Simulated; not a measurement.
## Single-point calculation of CH2ClNSi (charge +1)

CH2ClNSi, charge +1, multiplicity 2, computed with HF/def2-TZVP, UHF.

The geometry was optimised with B3LYP/def2-SVP.

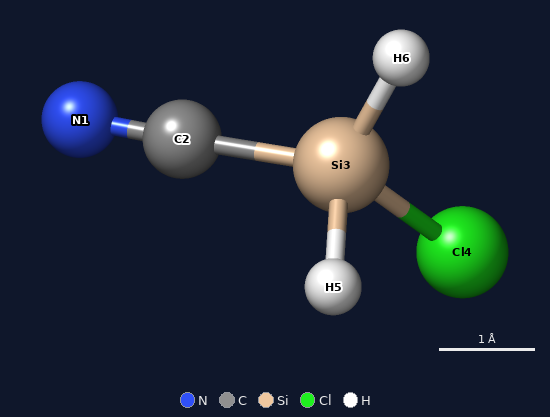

The structure (ball-and-stick view, seen at a tilt; atoms are numbered from 1 in the order of the input).

**Input file**
```yaml
crystal:
  periodic: [false, false, false]
  atoms:
    - {symbol: N, position_ang: [0.788103, -2.240312, 0.857261]}
    - {symbol: C, position_ang: [0.436786, -1.184732, 0.497027]}
    - {symbol: Si, position_ang: [-0.086390, 0.482379, -0.016179]}
    - {symbol: Cl, position_ang: [-1.814336, 0.474646, -1.167150]}
    - {symbol: H, position_ang: [0.798754, 0.862205, -1.237804]}
    - {symbol: H, position_ang: [-0.081017, 1.541813, 1.020445]}
basis:
  gaussian:
    orbitals: def2-TZVP
total_charge: 1
magnetization:
  spin_polarized: true
  initial_magnetization: 1
hamiltonian:
  xc: hf
```

Launched with:
```bash
dft run in.yaml --threads 1 --pin off --max-ram 3480MiB --events-out events.jsonl --progress --plain --runs-dir runs
```

**Log**
```
Functional definition: HF
  name "HF"
  exchange = exact_x
  correlation = 0
1133 factors; their error is unknown
mean field evaluation 1: about -22895.1114 eV, gradient 3.0e1 eV
mean field evaluation 2: about -22897.3224 eV, gradient 2.6e1 eV
mean field evaluation 4: about -22900.4763 eV, gradient 2.3e0 eV
mean field evaluation 8: about -22900.7358 eV, gradient 7.3e-1 eV
mean field evaluation 16: about -22901.1733 eV, gradient 4.7e-1 eV
mean field evaluation 32: about -22901.1750 eV, gradient 1.1e-2 eV
mean field evaluation 64: about -22901.1832 eV, gradient 9.0e-4 eV
mean field evaluation 96: about -22901.1741 eV, gradient 9.4e-2 eV
mean field evaluation 128: about -22900.6821 eV, gradient 2.2e0 eV
mean field evaluation 160: about -22896.6334 eV, gradient 1.1e1 eV
mean field evaluation 192: about -22900.5942 eV, gradient 6.1e-1 eV
mean field evaluation 224: about -22900.8517 eV, gradient 2.3e-1 eV
mean field evaluation 256: about -22898.7332 eV, gradient 1.8e1 eV
mean field evaluation 288: about -22901.0856 eV, gradient 9.1e-1 eV
mean field evaluation 320: about -22901.1736 eV, gradient 1.7e-1 eV
mean field evaluation 352: about -22894.9198 eV, gradient 1.5e1 eV
mean field evaluation 384: about -22901.1747 eV, gradient 2.3e-2 eV
mean field -22901.18321642 eV, -841.6029602238 hartree, gradient 5.2e-6 eV, S^2 0.878458; 5 other end points of the search recorded, 0 dependent functions left out
reference -22901.18321642 eV, -841.6029602238 hartree; 23, 22 occupied and 125, 126 virtual orbitals, 1133 factors
Total energy: -22901.18321642 eV, -841.6029602238 hartree
```

**Key numbers**

- outcome: converged
- total energy: −841.602960 hartree
- basis functions: 148
- ⟨S²⟩: 0.878
- SCF solution under orbital rotations: stable
- hardware: 1 thread of Arm Neoverse V1, 112 GiB of memory available, shared host
- wall time: 60 s
- peak memory: 0.46 GiB

⟨S²⟩ is 0.88 against 0.75 for a pure state: the solution is spin-contaminated.
